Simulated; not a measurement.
# ZnCdSeS: infrared lines

ZnCdSeS (space group P3m1, No. 156), a = 4.029 Å and c = 13.367 Å. The modes were computed with PBEsol by linear response (a plane-wave cutoff of 420 eV and 6 × 6 × 2 k-points), at the computed lattice constants. Each line is drawn with a width of 12 cm⁻¹, chosen for the plot; the lines are those of transverse modes, and the longitudinal ones of polar modes lie higher.

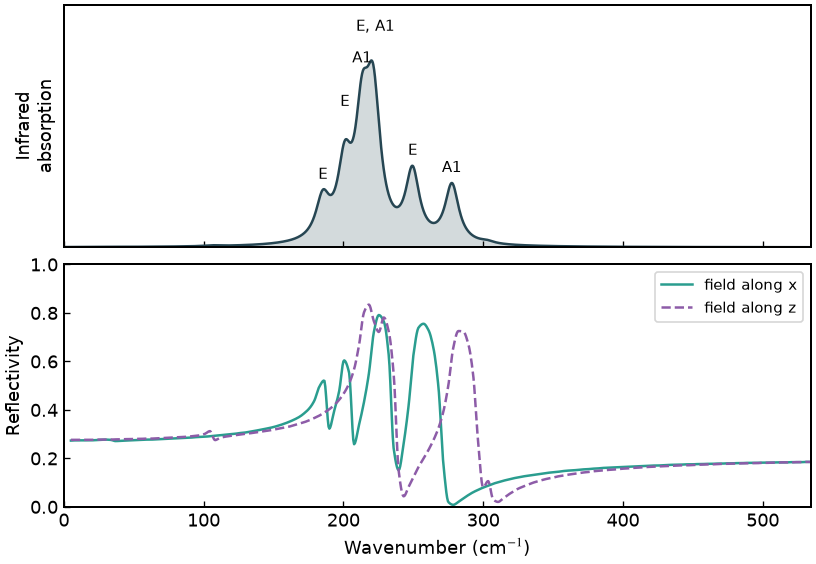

**At which wavenumber is the strongest infrared line?** 221.2 cm⁻¹.

**How many lines does the infrared spectrum show, counting those above 3 % of the strongest?** Seven, although there are 21 optical modes at the zone centre.

```
frequency (cm⁻¹)  modes  symmetry  infrared (strongest = 100)
            33.3      2         E                         0.1
            36.7      2         E                         0.1
            52.3      2         E                           0
           105.7      1        A1                         0.6
           107.9      1        A1                           0
           158.0      1        A1                           0
           185.2      2         E                          31
           200.9      2         E                          54
           213.4      1        A1                          84
           221.2      2         E                         100
           224.7      1        A1                         5.8
           249.4      2         E                          54
           277.6      1        A1                          46
           302.8      1        A1                         1.6
```

The reflectivity treats each mode as an oscillator whose damping is assumed to be 2 % of its frequency.

This is a hypothetical crystal: its structure was drawn up for calculations, not measured.

Run time: 6.2 min on 4 threads of AMD EPYC 9R14 (Zen 4), shared host (DFPT phonons, PBEsol, ZnCdSeS, 8 atoms, k-mesh 6×6×2, cutoff 420 eV).
